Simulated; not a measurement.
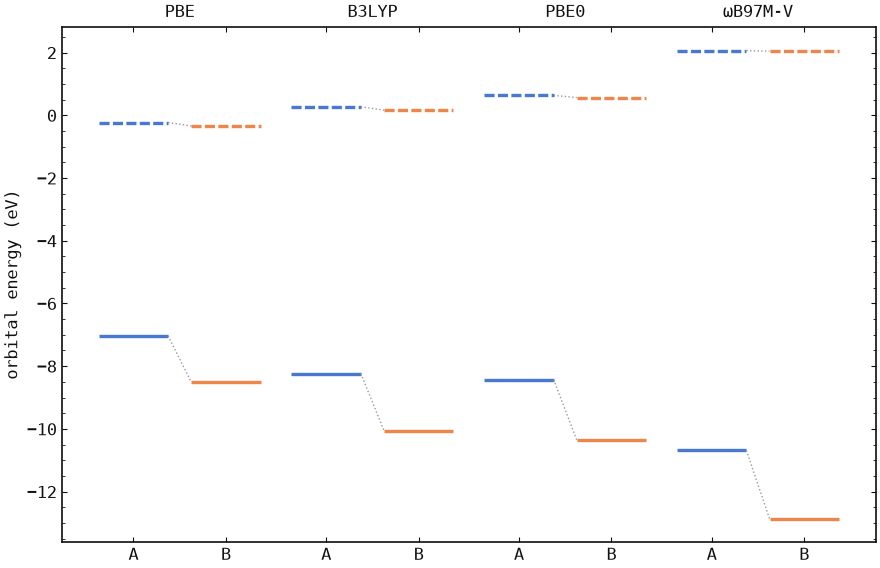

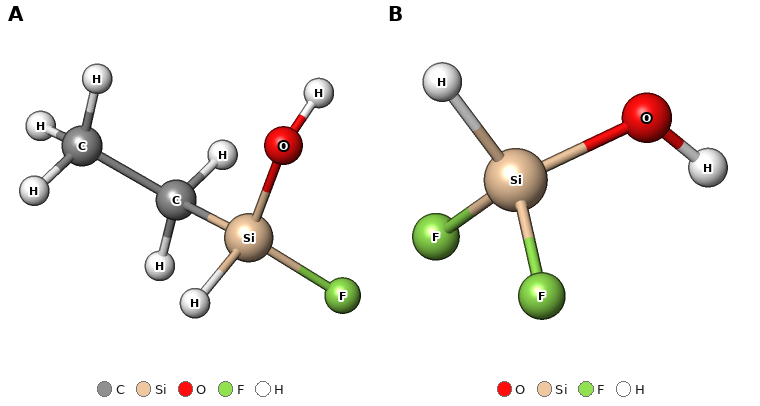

One change: A, C₂H₇FOSi (SMILES CC[Si@H](O)F), becomes B, SiH₂OF₂ (SMILES O[SiH](F)F). C₂H₅ on Si is replaced by F. HOMO (solid) and LUMO (dashed) computed in def2-TZVPP at PBE0-D4/def2-TZVP geometries, both minima by their frequencies, gas phase. Empty levels above zero depend strongly on the basis.

What does the change do to HOMO and LUMO?

Answer. PBE: the HOMO falls by 1.48 eV, the LUMO falls by 0.11 eV, and the separation goes from 6.80 to 8.17 eV. B3LYP: the HOMO falls by 1.82 eV, the LUMO falls by 0.11 eV, and the separation goes from 8.51 to 10.22 eV. PBE0: the HOMO falls by 1.93 eV, the LUMO falls by 0.07 eV, and the separation goes from 9.06 to 10.92 eV. ωB97M-V: the HOMO falls by 2.18 eV, the LUMO falls by 0.02 eV, and the separation goes from 12.75 to 14.91 eV.

Do the functionals agree on the effect?

Answer. They agree on the direction for both levels; the HOMO shift lies between −2.18 and −1.48 eV and the LUMO shift between −0.11 and −0.02 eV, while the separations themselves differ by up to 6.7 eV between functionals.

Note: one conformer of each flexible molecule.
